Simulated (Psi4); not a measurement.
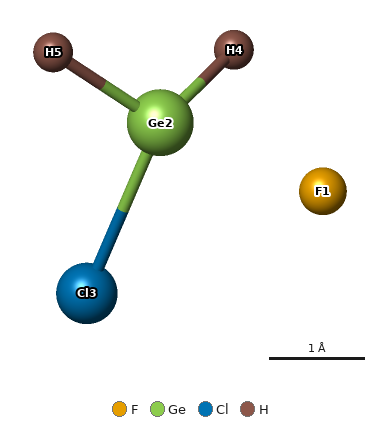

Figure 1. The structure as given in the input (ball-and-stick view, seen at a tilt; atoms are numbered from 1 in the order of the input). Sticks mark near contacts. Bond lengths as drawn: Cl–Ge 2.13 Å and Ge–H 1.53 Å.

**Single-point calculation of GeH2ClF (part 1 of 2)**

System: GeH2ClF.
Method: BP86/def2-SVP, UKS (Psi4 1.11).

Input (calc.inp):
```
memory 1600 mb

molecule system {
  0 1
  F
  Ge 1 R2
  Cl 2 R3 1 A3
  H 2 R4 3 A4 1 D4
  H 2 R5 4 A5 3 D5

  R2 = 2.5944
  R3 = 2.132667
  A3 = 106.40965
  R4 = 1.528174
  A4 = 109.13645
  D4 = 115.24333
  R5 = 1.528095
  A5 = 117.41219
  D5 = -124.81346
  symmetry c1
}

set globals {
  reference uks
  guess_mix true
}

set reference uhf
set stability_analysis follow
set max_attempts 5
energy("scf/def2-SVP")
set reference uks
set stability_analysis none
set guess read
set guess_mix false

E, wfn = energy("bp86/def2-SVP", return_wfn=True)
```

Command:
```bash
psi4 calc.inp calc.out -n 1
```

Output:
```
Psi4 1.11 release

   => Loading Basis Set <=

    Name: DEF2-SVP
    Role: ORBITAL
    Keyword: BASIS

         ---------------------------------------------------------
                                   SCF
                              UHF Reference
                        1 Threads,   1525 MiB Core
         ---------------------------------------------------------

  ==> Geometry <==

    Molecular point group: c1
    Full point group: C1

    Geometry (in Angstrom), charge = 0, multiplicity = 1:

       Center              X                  Y                   Z               Mass
    ------------   -----------------  -----------------  -----------------  -----------------
         F            0.000000719904     0.540551577668    -2.384121022883    18.998403162730
         GE           0.000000719904     0.540551577668     0.210278977117    73.921177761000
         CL           0.000000719904    -1.505244234412     0.812763855073    34.968852682000
         H           -1.305858138528     1.195046263618     0.659372644622     1.007825032230
         H            1.305766785929     1.195088672481     0.659311828206     1.007825032230

  Running in c1 symmetry.

  Rotational constants: A =      0.25178  B =      0.09141  C =      0.06895 [cm^-1]
  Rotational constants: A =   7548.02782  B =   2740.49392  C =   2067.05066 [MHz]
  Nuclear repulsion =  246.234695816645029

  Charge       = 0
  Multiplicity = 1
  Electrons    = 60
  Nalpha       = 30
  Nbeta        = 30

  ==> Algorithm <==

  SCF Algorithm Type is DF.
  DIIS enabled.
  MOM disabled.
  Fractional occupation disabled.
  Guess Type is SAD.
  Energy threshold   = 1.00e-06
  Density threshold  = 1.00e-06
  Integral threshold = 1.00e-12

  ==> Primary Basis <==

  Basis Set: DEF2-SVP
    Blend: DEF2-SVP
    Number of shells: 32
    Number of basis functions: 74
    Number of Cartesian functions: 79
    Spherical Harmonics?: true
    Max angular momentum: 2

   => Loading Basis Set <=

    Name: (DEF2-SVP AUX)
    Role: JKFIT
    Keyword: DF_BASIS_SCF

  ==> Integral Setup <==

  DFHelper Memory: AOs need 0.023 GiB; user supplied 1.118 GiB.
  SCF_SUBTYPE=INCORE selected. In-core MEM_DF algorithm will be used.
  Using in-core AOs.

  ==> MemDFJK: Density-Fitted J/K Matrices <==

    J tasked:                   Yes
    K tasked:                   Yes
    wK tasked:                   No
    Memory [MiB]:              1144
    Algorithm:                 Core
    Schwarz Cutoff:           1E-12
    Mask sparsity (%):       4.8941
    Fitting Condition:        1E-10

   => Auxiliary Basis Set <=

  Basis Set: (DEF2-SVP AUX)
    Blend: DEF2-UNIVERSAL-JKFIT
    Number of shells: 135
    Number of basis functions: 507
    Number of Cartesian functions: 659
    Spherical Harmonics?: true
    Max angular momentum: 5

  Minimum eigenvalue in the overlap matrix is 2.0479673866E-02.
  Reciprocal condition number of the overlap matrix is 5.6901514097E-03.
    Using symmetric orthogonalization.

  ==> Pre-Iterations <==

  SCF Guess: Superposition of Atomic Densities via on-the-fly atomic UHF (no occupation information).

   -------------------------
    Irrep   Nso     Nmo
   -------------------------
     A         74      74
   -------------------------
    Total      74      74
   -------------------------

  ==> Iterations <==

                           Total Energy        Delta E     RMS |[F,P]|

   @DF-UHF iter SAD: -2630.17237302115018   -2.63017e+03   0.00000e+00
  Mixing beta HOMO/LUMO orbitals (30,31)
   @DF-UHF iter   1: -2633.85196401920848   -3.67959e+00   2.80304e-02 DIIS/ADIIS
   @DF-UHF iter   2: -2634.06131036534816   -2.09346e-01   2.34073e-02 DIIS/ADIIS
   @DF-UHF iter   3: -2634.49758617357475   -4.36276e-01   1.59893e-02 DIIS/ADIIS
   @DF-UHF iter   4: -2634.88796070538683   -3.90375e-01   1.45577e-03 DIIS/ADIIS
   @DF-UHF iter   5: -2634.90249745169695   -1.45367e-02   8.65304e-04 DIIS/ADIIS
   @DF-UHF iter   6: -2634.90944898885346   -6.95154e-03   5.57119e-04 DIIS/ADIIS
   @DF-UHF iter   7: -2634.91319109811820   -3.74211e-03   3.08251e-04 DIIS/ADIIS
   @DF-UHF iter   8: -2634.91498504469655   -1.79395e-03   1.85253e-04 DIIS/ADIIS
   @DF-UHF iter   9: -2634.91569541810941   -7.10373e-04   8.67110e-05 DIIS
   @DF-UHF iter  10: -2634.91587352755641   -1.78109e-04   2.81898e-05 DIIS
   @DF-UHF iter  11: -2634.91589468043458   -2.11529e-05   7.02161e-06 DIIS
   @DF-UHF iter  12: -2634.91589558215628   -9.01722e-07   2.19559e-06 DIIS
   @DF-UHF iter  13: -2634.91589562924628   -4.70900e-08   9.55804e-07 DIIS
  Energy and wave function converged.

    Negative totally symmetric eigenvalue detected: -0.048581
    Wavefunction unstable!
    Lowest UHF->UHF stability eigenvalues:
       A -0.048581

    Rotating orbitals by 0.5 * pi / 2 radians along unstable eigenvector.
    Running SCF again with the rotated orbitals.
   @DF-UHF iter  14: -2634.47262879452410   -2.63447e+03   8.23498e-03 DIIS/ADIIS
   @DF-UHF iter  15: -2634.82835420473930   -3.55725e-01   6.46390e-03 DIIS/ADIIS
   @DF-UHF iter  16: -2634.91777657984721   -8.94224e-02   1.10890e-03 DIIS/ADIIS
   @DF-UHF iter  17: -2634.92660146275875   -8.82488e-03   5.11462e-04 DIIS/ADIIS
   @DF-UHF iter  18: -2634.92758751409701   -9.86051e-04   2.07663e-04 DIIS/ADIIS
   @DF-UHF iter  19: -2634.92780490385803   -2.17390e-04   8.52995e-05 DIIS
   @DF-UHF iter  20: -2634.92788946908286   -8.45652e-05   4.09062e-05 DIIS
   @DF-UHF iter  21: -2634.92791556440898   -2.60953e-05   2.36435e-05 DIIS
   @DF-UHF iter  22: -2634.92793142854089   -1.58641e-05   1.29254e-05 DIIS
   @DF-UHF iter  23: -2634.92793748380109   -6.05526e-06   5.01499e-06 DIIS
   @DF-UHF iter  24: -2634.92793822144768   -7.37647e-07   1.46759e-06 DIIS
   @DF-UHF iter  25: -2634.92793824958335   -2.81357e-08   8.17540e-07 DIIS
    Wavefunction stable under totally symmetric rotations.
    Lowest totally symmetric eigenvalue: 0.043811
    Lowest UHF->UHF stability eigenvalues:
       A 0.043811

    Stability analysis over.

  ==> Post-Iterations <==

   @Spin Contamination Metric:   6.314970558E-01
   @S^2 Expected:                0.000000000E+00
   @S^2 Observed:                6.314970558E-01
   @S   Expected:                0.000000000E+00
   @S   Observed:                0.000000000E+00

    Orbital Energies [Eh]
    ---------------------

    Alpha Occupied:

       1A   -405.273448     2A   -104.801219     3A    -52.199345
       4A    -46.302105     5A    -46.300054     6A    -46.298940
       7A    -26.276177     8A    -10.564699     9A     -8.039562
      10A     -8.036978    11A     -8.036215    12A     -7.258169
      13A     -5.239289    14A     -5.235005    15A     -5.231330
      16A     -1.711422    17A     -1.710182    18A     -1.705880
      19A     -1.704478    20A     -1.703054    21A     -1.405395
      22A     -1.101069    23A     -0.750308    24A     -0.610440
      25A     -0.610050    26A     -0.548841    27A     -0.532153
      28A     -0.494087    29A     -0.463673    30A     -0.357854

    Alpha Virtual:

      31A      0.059746    32A      0.113384    33A      0.148086
      34A      0.181205    35A      0.268809    36A      0.400664
      37A      0.424942    38A      0.464372    39A      0.484315
      40A      0.495361    41A      0.605190    42A      0.607971
      43A      0.651940    44A      0.802676    45A      0.885612
      46A      0.974867    47A      1.034791    48A      1.046625
      49A      1.067271    50A      1.110747    51A      1.191394
      52A      1.217397    53A      1.219593    54A      1.478251
      55A      1.490596    56A      1.495720    57A      1.571102
      58A      1.700939    59A      1.775649    60A      1.801830
      61A      1.859164    62A      1.921129    63A      2.113988
      64A      2.173351    65A      2.731917    66A      2.734384
      67A      2.845430    68A      2.946172    69A      3.010563
      70A      3.489426    71A      3.489479    72A      3.527412
      73A      3.528001    74A      3.576173

    Beta Occupied:

       1A   -405.271670     2A   -104.800530     3A    -52.198396
       4A    -46.299969     5A    -46.299084     6A    -46.298716
       7A    -26.316170     8A    -10.563964     9A     -8.038548
      10A     -8.035859    11A     -8.034902    12A     -7.254233
      13A     -5.234647    14A     -5.231043    15A     -5.229568
      16A     -1.709742    17A     -1.706593    18A     -1.705388
      19A     -1.702496    20A     -1.701524    21A     -1.547432
      22A     -1.095101    23A     -0.743275    24A     -0.706328
      25A     -0.649837    26A     -0.649685    27A     -0.539396
      28A     -0.522316    29A     -0.477450    30A     -0.459821

    Beta Virtual:

      31A      0.036092    32A      0.128298    33A      0.158421
      34A      0.203486    35A      0.269539    36A      0.404064
      37A      0.434203    38A      0.500865    39A      0.501140
      40A      0.537083    41A      0.612442    42A      0.627942
      43A      0.665715    44A      0.807783    45A      0.891462
      46A      0.981918    47A      1.039958    48A      1.047197
      49A      1.073482    50A      1.118340    51A      1.195559
      52A      1.218200    53A      1.227263    54A      1.394619
      55A      1.474990    56A      1.479301    57A      1.567582
      58A      1.706150    59A      1.707251    60A      1.783488
      61A      1.866527    62A      1.926471    63A      2.115333
      64A      2.180251    65A      2.742032    66A      2.742499
      67A      2.850462    68A      2.950890    69A      3.015426
      70A      3.428946    71A      3.429640    72A      3.456623
      73A      3.476818    74A      3.476879

    Final Occupation by Irrep:
              A
    DOCC [    30 ]
    SOCC [     0 ]
    NA   [    30 ]
    NB   [    30 ]

  @DF-UHF Final Energy: -2634.92793824958335

   => Energetics <=

    Nuclear Repulsion Energy =            246.2346958166450293
    One-Electron Energy =               -4160.8000494360985613
    Two-Electron Energy =                1279.6374153698700411
    Total Energy =                      -2634.9279382495833488

  UHF NO Occupations:
  HONO-2 :   28  A 1.9994174
  HONO-1 :   29  A 1.9992597
  HONO-0 :   30  A 1.6102943
  LUNO+0 :   31  A 0.3897057
  LUNO+1 :   32  A 0.0007403
  LUNO+2 :   33  A 0.0005826
  LUNO+3 :   34  A 0.0002522

Computation Completed

Properties will be evaluated at   0.000000,   0.000000,   0.000000 [a0]

Properties computed using the SCF density matrix

 Multipole Moments:

 ------------------------------------------------------------------------------------
     Multipole            Electronic (a.u.)      Nuclear  (a.u.)        Total (a.u.)
 ------------------------------------------------------------------------------------

 L = 1.  Multiply by 2.5417464519 to convert [e a0] to [Debye]
 Dipole X            :          0.0001474           -0.0000937            0.0000537
 Dipole Y            :          2.6554824           -1.9585166            0.6969658
 Dipole Z            :          0.0072704            0.7700786            0.7773491
 Magnitude           :                                                    1.0440464

 ------------------------------------------------------------------------------------

	total time  =          3 seconds =       0.05 minutes

   => Loading Basis Set <=

    Name: DEF2-SVP
    Role: ORBITAL
    Keyword: BASIS
```

Timing: the Psi4 run behind this (5 atoms in its input) took 6 s of wall time on one thread of AMD EPYC 9R45 (Zen 5). The host was shared with other jobs.
